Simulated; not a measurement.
A series of calculations on WH2Cl3F3

Part 1: Relaxation

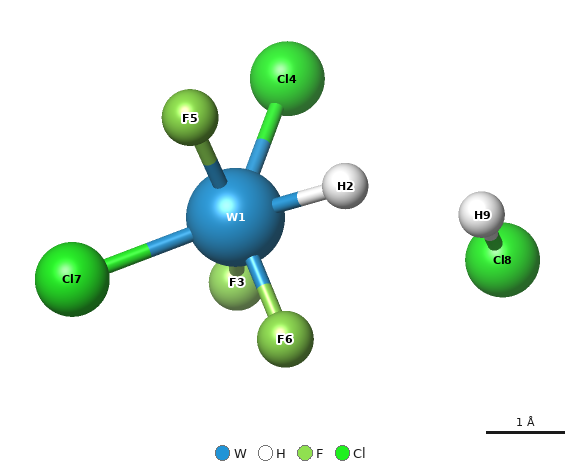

This is the input geometry for a relaxation of WH₂Cl₃F₃. The picture is a ball-and-stick view, seen face on.

The run was meant to prepare an end point of a later path (reaction) calculation, from a guessed geometry; whether the relaxed structure still is that end point isn't judged here.

All numbers below come from RKS BHLYP-D4/def2-SVP.

The input:
```yaml
crystal:
  periodic: [false, false, false]
  atoms:
    - { symbol: W, position_ang: [-0.045407, 0.160893, -0.35815] }
    - { symbol: H, position_ang: [-0.282255, 0.308604, 1.323682] }
    - { symbol: F, position_ang: [1.550266, 0.573151, -1.180299] }
    - { symbol: Cl, position_ang: [-0.228412, 2.428979, -0.201707] }
    - { symbol: F, position_ang: [-1.893905, 0.205531, -0.207929] }
    - { symbol: F, position_ang: [0.84294, -1.262841, 0.411634] }
    - { symbol: Cl, position_ang: [-0.593372, -1.250521, -2.091551] }
    - { symbol: Cl, position_ang: [2.177599, 1.163286, 2.276892] }
    - { symbol: H, position_ang: [0.953644, 0.797516, 2.631529] }
basis:
  gaussian: { orbitals: def2-SVP }
hamiltonian:
  xc: { name: BHLYP }
  dispersion: d4
relax:
  f_tol: 0.03
  max_steps: 50
output:
  orbitals: {}
```

Command:
```bash
dft run input.yaml --threads 4 --pin off --max-ram 5120MiB --backend cpu --events-out ev --progress --plain --runs-dir out
```

> Predict the outcome.

After 25 accepted moves (32 points after the start) the energy has fallen by 0.191 eV. Largest force component: 1.3 eV/Å at the start, 0.015 eV/Å at the end. The line search rejected the trial steps at points 2, 8, 14, 16, 22, 25, 30 of the run, counted from 0. The forces were under the threshold at step 15 (counted from 0), but the run went on from there. H9 moves most after the best rigid fit: 1.41 Å. By element the largest moves are H 1.41 Å, F 0.45 Å, Cl 0.36 Å, W 0.16 Å. Near-neighbour distances that change, for instance: Cl8–H9 1.326 → 1.281 Å, W1–H2 1.705 → 1.667 Å, W1–F6 1.846 → 1.857 Å, W1–Cl7 2.302 → 2.307 Å. Among the angles between lasting bonds that change: F5–W1–F6 117.7° → 121.2°, Cl4–W1–Cl7 130.0° → 133.2°, Cl4–W1–F6 141.0° → 138.3°.

Final geometry:

```xyz
9

W    -0.1793    0.2499   -0.3341
H    -0.7136    0.5201    1.2221
F     1.5256    0.6661   -0.9090
Cl   -0.4316    2.5154   -0.4093
F    -2.0171    0.2598   -0.5524
F     0.6548   -1.0184    0.7353
Cl   -0.3581   -1.4141   -1.9222
Cl    1.8902    1.3016    2.4407
H     2.1102    0.0442    2.3329
```

After the run, drawn alike:

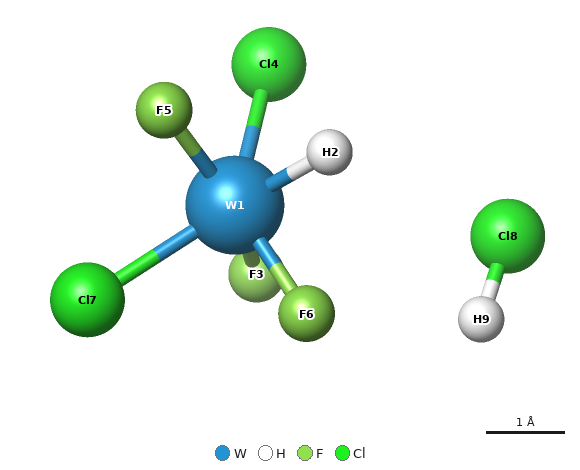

Part 2: Relaxation

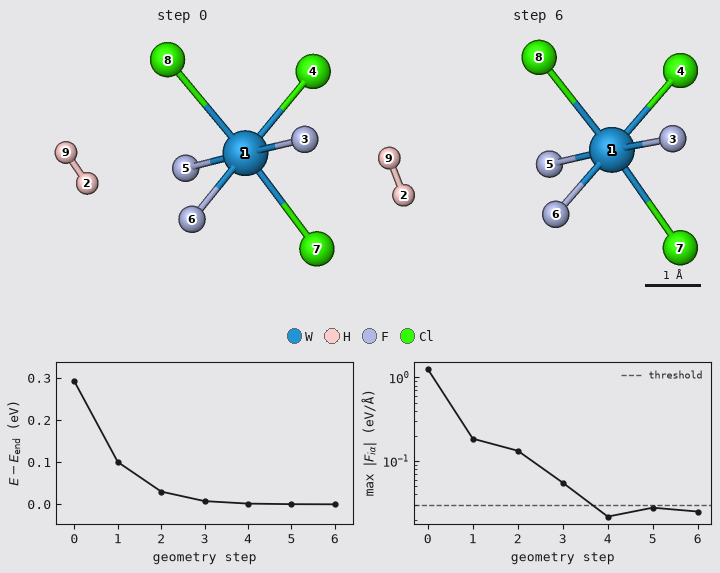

First and last geometry of a relaxation of WH2Cl3F3, with the history of the run. A ball-and-stick model, seen face on.

The run was meant to prepare an end point of a later path (reaction) calculation, from a guessed geometry; whether the relaxed structure still is that end point isn't judged here.

Level of theory: RKS BHLYP-D4/def2-SVP. Settings: no spin polarisation; force threshold 0.03 eV/Å; at most 50 steps.

### Did the run converge, and what did it change?

It converged. H2 moves most after the best rigid fit: 0.76 Å. By element the largest moves are H 0.76 Å, Cl 0.29 Å, F 0.22 Å, W 0.20 Å. Some distances before and after: W1–H2 2.939 → 3.892 Å, W1–Cl8 2.354 → 2.285 Å, H2–H9 0.713 → 0.754 Å, W1–F6 1.843 → 1.848 Å. Among the angles between lasting bonds that change: F5–W1–F6 90.8° → 88.8°. Over 6 geometry steps the energy falls by 0.292 eV. The largest force component goes from 1.3 to 0.025 eV/Å.

Limits of the set-up: the start holds two separate molecules, 2.3 Å apart at their closest, whose relative position is a soft coordinate.

Part 3: Path

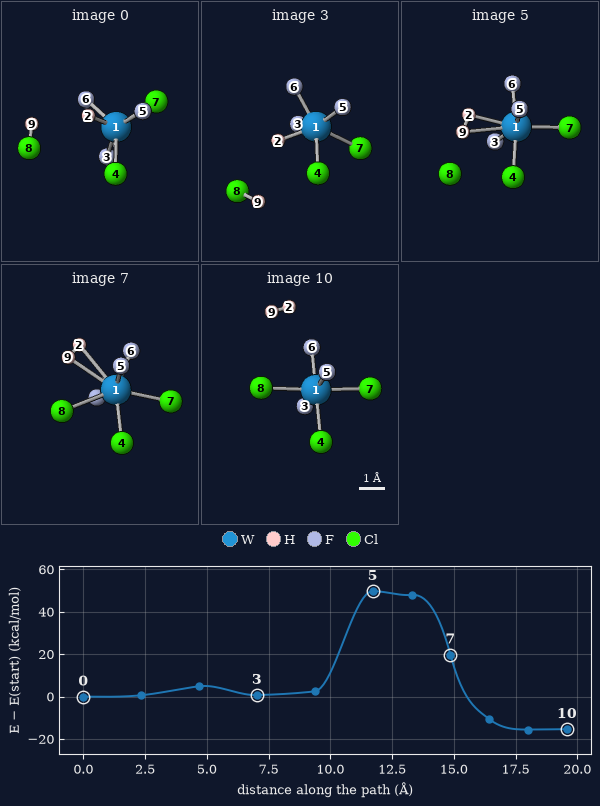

A nudged-elastic-band calculation for WH2Cl3F3, made up at the start of WHCl$_{2}$F$_{3}$ and HCl. Images are numbered from 0 (start) to 10 (end). Style: ball-and-stick. Shown from a free direction.

All numbers below come from an electronic-structure code, RKS BHLYP-D4/def2-SVP. Run with 9 movable images; climbing image; force threshold 0.05 eV/Å; iteration limit 52; starting path through a guess of the saddle point.

### What happens along the path, and what is the barrier?

Forward barrier 49.8 kcal/mol, backward barrier 65.1 kcal/mol, with image 5 at the top; the reaction energy is −15.3 kcal/mol. Image 9 lies below both ends, at −15.5 kcal/mol, which points to an intermediate minimum that so few images don't resolve. The path has more than one stage, and so few images may leave a stage unresolved. Breaking: Cl8–H9 (1.28 → 1.96 at the top → 3.36 Å), W1–H2 (1.67 → 2.02 at the top → 3.89 Å). Forming: H2–H9 (3.07 → 0.82 at the top → 0.75 Å), W1–Cl8 (3.62 → 3.66 at the top → 2.29 Å). The band converged in 49 iterations. The largest component of the band force went from 7.7 to 0.042 eV/Å. The climbing image converged on the top of the path. Its vibrational analysis gives one imaginary mode (513i cm⁻¹), as a transition state must have.

Limits of the set-up: the start holds two separate molecules, 2.4 Å apart at their closest, whose relative position is a soft coordinate.

Wall times: BHLYP-D4/def2-SVP relaxation (2 runs, 9 atoms), 26 s to 1.7 min each; BHLYP-D4/def2-SVP vibrational analysis, 2.2 min; BHLYP-D4/def2-SVP path search (9 atoms), 23 min. They ran on 4 threads of AMD EPYC 7B13 (Zen 3). The times give a sense of scale, and aren't a controlled comparison. The hosts were shared, and the program was a development build.
